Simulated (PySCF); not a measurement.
# C3H7NSi: the cost of one run

Programs: PySCF 2.14.0, with density-fitted response routines of our own. Each step states its level of theory. These are calculated values for one molecule in the gas phase, unless marked as measured. Atoms count from 0, in the outputs and in this text.

## 1. The starting structure

12 atoms, charge 0, multiplicity 1; geometry from: GFN2-xTB. The atoms were then displaced at random by about 0.01 Å, so the start is not that level's minimum.

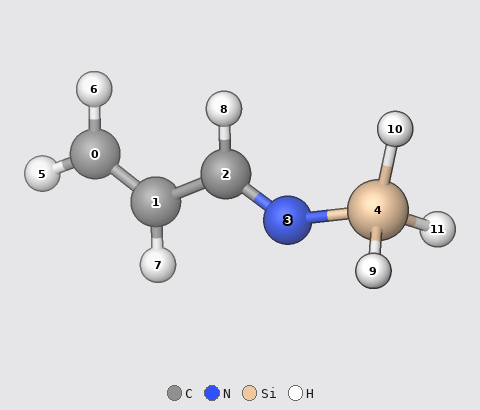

The starting geometry (carbon grey, nitrogen blue, silicon light orange, hydrogen white), atoms numbered.

## 2. Optimising the geometry at PBE0-D3(BJ)/def2-SVP

Job settings and geometry (Å):

```
{"job": {"xc": "PBE0", "basis": "def2-SVP", "d3": "d3bj", "grid": 1, "shake": 0.01, "kind": "geom"}, "charge": 0, "multiplicity": 1}
C     -2.520670     0.646870     0.360270
C     -1.571110    -0.132250    -0.062970
C     -0.181110     0.173360     0.129260
N      0.774290    -0.570150    -0.322600
Si     2.452090    -0.539950    -0.322380
H     -3.583880     0.448040     0.189050
H     -2.319200     1.591940     0.875100
H     -1.758610    -1.043770    -0.590940
H      0.044290     1.102160     0.721290
H      2.815880    -1.787160     0.358260
H      3.084170     0.596730     0.382070
H      2.803560    -0.514090    -1.725440
```

Launch:

```bash
> OMP_NUM_THREADS=1 python probes_run.py task.json out
```

One launch serves the whole session: the jobs run in the order shown.

**Question.** How long does this first job take on 1 thread of Arm Neoverse N1, shared host, and how much memory does it need?

About 60 s, with a peak of 0.44 GiB.
